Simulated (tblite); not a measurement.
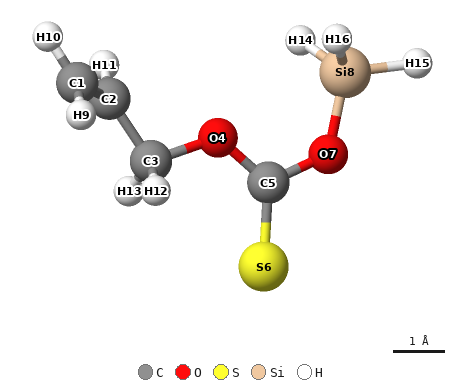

C4H8O2SSi, before the relaxation. The picture is a ball-and-stick view, seen from a free direction.

Computed with GFN2-xTB geometry optimisation, gas phase in tblite.

```xyz
16

C     2.6860    1.4828   -0.2218
C     1.8578    0.6776    0.4553
C     1.2796   -0.5961   -0.0703
O    -0.1607   -0.4527    0.0195
C    -0.9902   -1.4513   -0.3788
S    -0.5447   -2.9146   -1.0199
O    -2.3064   -1.1856   -0.2563
Si   -2.9848    0.1989    0.3424
H     2.9728    1.2720   -1.2446
H     3.0661    2.3889    0.2388
H     1.5982    0.9286    1.4873
H     1.5531   -0.7493   -1.1182
H     1.6051   -1.4311    0.5518
H    -2.5407    0.4271    1.7318
H    -4.4714    0.0620    0.3353
H    -2.6276    1.3516   -0.5048
```

### Where does the relaxation end?

The atom that moves furthest after the best rigid fit is H11 (0.26 Å). By element the largest moves are H 0.26 Å, C 0.16 Å, S 0.16 Å, O 0.12 Å, Si 0.07 Å. Some distances before and after: C5–O7 1.348 → 1.305 Å, Si8–H15 1.493 → 1.452 Å, C5–S6 1.659 → 1.625 Å, O4–C5 1.358 → 1.331 Å. Among the angles between lasting bonds that change: O7–Si8–H15 109.3° → 97.5°, H15–Si8–H16 108.1° → 114.9°, H14–Si8–H15 108.6° → 114.7°. The energy falls by 0.270 eV in 85 geometry steps.

The structure at the end:

```xyz
16

C     2.7329    1.4156   -0.1793
C     1.7786    0.7343    0.4242
C     1.1566   -0.5057   -0.1325
O    -0.2595   -0.3892   -0.0073
C    -1.0170   -1.4256   -0.3592
S    -0.4473   -2.8419   -0.9156
O    -2.2913   -1.1914   -0.2076
Si   -2.9336    0.2220    0.3919
H     3.1261    1.1154   -1.1363
H     3.1682    2.2934    0.2652
H     1.3848    1.0431    1.3821
H     1.4181   -0.6553   -1.1859
H     1.4860   -1.3933    0.4266
H    -2.4556    0.3996    1.7593
H    -4.3349   -0.1438    0.2818
H    -2.5198    1.3315   -0.4599
```

After the run, drawn alike:

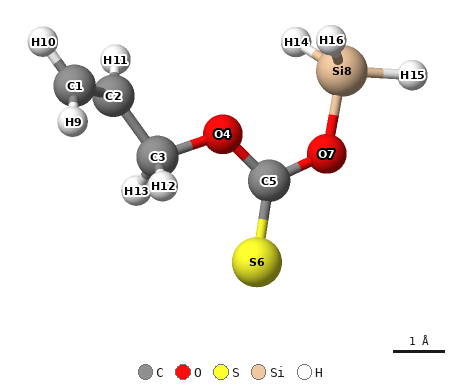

Cost: the GFN2-xTB geometry optimisation behind this (16 atoms in its input) needed 0.49 s of wall time on one thread of Arm Neoverse V2, with a peak memory of 0.18 GiB. The host was shared with other jobs.
